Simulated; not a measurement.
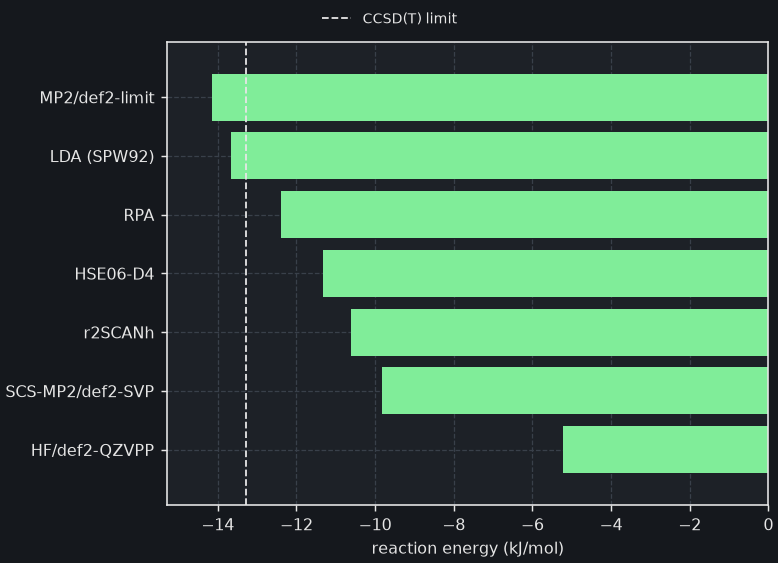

Electronic reaction energy of BNH₃Cl (NBCl) + CH₅N (CN) → CH₅BClN (CNBCl) + NH₃ (N) (SMILES in brackets) at several levels (functionals in def2-TZVPP unless a basis is named), isolated molecules at PBE0-D4 triple-zeta geometries, minima by their frequencies, no zero-point or thermal terms. The line is frozen-core CCSD(T) at the basis limit (MP2 extrapolated from triple and quadruple zeta, plus CCSD(T) less MP2 in a smaller set). RPA holds a correlation term that converges slowly with the basis, so part of the distance to the limit is basis error. No dispersion term is added to r2SCANh. The distance of SCS-MP2/def2-SVP to the limit includes basis error.

### What do zero-point energy and temperature add?

Zero-point change −3.4 kJ/mol; at 298.15 K and 1 bar the CCSD(T) limit plus thermal terms gives an enthalpy of reaction of −14.4 and a free energy of −10.2 kJ/mol (harmonic PBE0-D4 modes, ideal gas).

### What range do the values span, the line included?

From −14.2 kJ/mol (MP2/def2-limit) to −5.2 kJ/mol (HF/def2-QZVPP).

Known limits of this run: one conformer of each flexible molecule.
